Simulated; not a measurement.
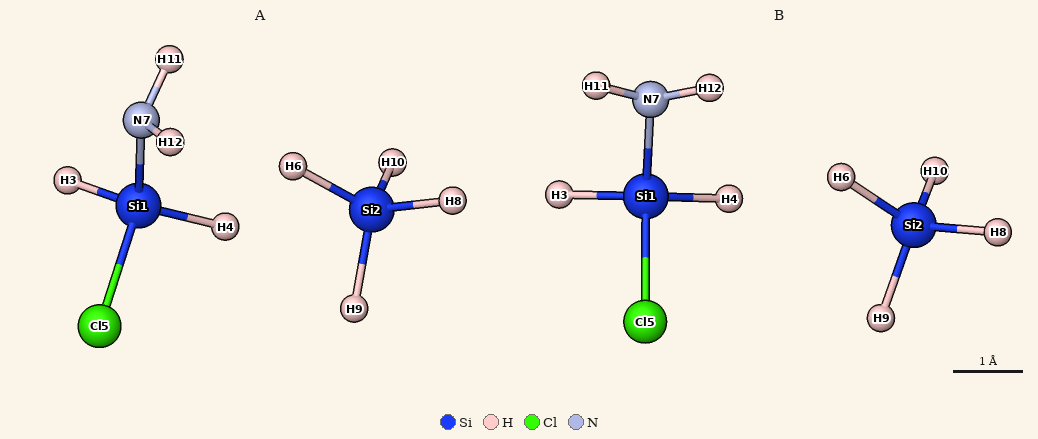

Two geometries of Si$_{2}$NH$_{8}$Cl, drawn at one scale. One is the start of a relaxation, the other its converged end. Style: ball-and-stick. Shown at a tilt.

Computed with an electronic-structure code, UKS B3LYP-D4/cc-pVDZ. Settings: collinear spin; force threshold 0.03 eV/Å; at most 50 steps.

**Which geometry has the lower energy?**

Structure B is the relaxed one. The run was meant to prepare an end point of a later path (reaction) calculation, from a guessed geometry; whether the relaxed structure still is that end point isn't judged here. The largest move after the best rigid fit is that of H11, 1.49 Å. By element the largest moves are H 1.49 Å, N 0.49 Å, Si 0.43 Å, Cl 0.40 Å. Some distances before and after: Si1–N7 1.786 → 1.731 Å, Si2–H6 1.448 → 1.497 Å, Si1–Cl5 2.095 → 2.121 Å. Among the angles between lasting bonds that change: Cl5–Si1–N7 105.4° → 115.1°, H4–Si1–N7 117.8° → 108.3°, H3–Si1–H4 108.8° → 113.5°. The energy falls by 8.67 kcal/mol in 29 accepted moves (32 points after the start). Largest force component: 1.1 eV/Å at the start, 0.019 eV/Å at the end. The line search rejected the trial steps at points 3, 11, 30 of the run, counted from 0. The forces were under the threshold at step 19 (counted from 0), but the run went on from there.

The B3LYP-D4/cc-pVDZ relaxation behind this (12 atoms in its input) took 2.5 min (wall time) on 4 threads of Arm Neoverse N1, with a peak memory of 0.37 GiB. Command: `dft run input.yaml --threads 4 --pin off --max-ram 5120MiB --backend cpu --events-out ev --progress --plain --runs-dir out`. The host was shared, and the program was a development build.
